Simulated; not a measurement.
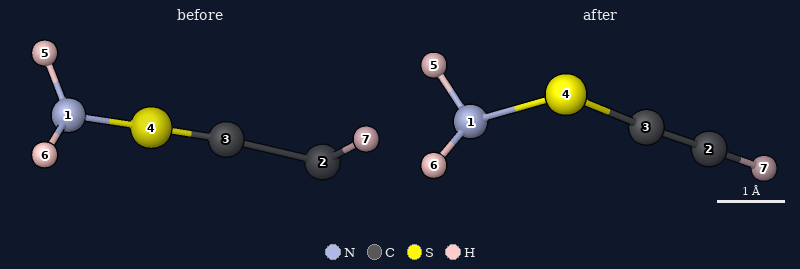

The structure of C2H3NS before (left) and after (right) a relaxation, at one scale.

The picture is a ball-and-stick view, seen at a tilt.



These are results of RKS PBE-D4/def2-SVP, not measurements. (force threshold 0.03 eV/Å; at most 250 steps)

**Summarise the run.**

Over 13 geometry steps the energy falls by 1681.2 kJ/mol. Largest force component: 48 eV/Å at the start, 0.014 eV/Å at the end. S4 moves most after the best rigid fit: 1.21 Å. By element the largest moves are S 1.21 Å, H 1.06 Å, C 0.53 Å, N 0.23 Å. Some distances before and after: C3–S4 1.212 → 1.694 Å, C2–C3 1.667 → 1.229 Å, N1–S4 1.328 → 1.739 Å, N1–H5 1.007 → 1.028 Å. Among the angles between lasting bonds that change: C3–C2–H7 99.3° → 179.5°, N1–S4–C3 179.1° → 101.9°, S4–N1–H5 118.2° → 109.0°.

The run behind this (7 atoms in its input) needed 15 s (wall time) on 2 threads of Arm Neoverse V2. The host was shared with other jobs. The program was a development build.
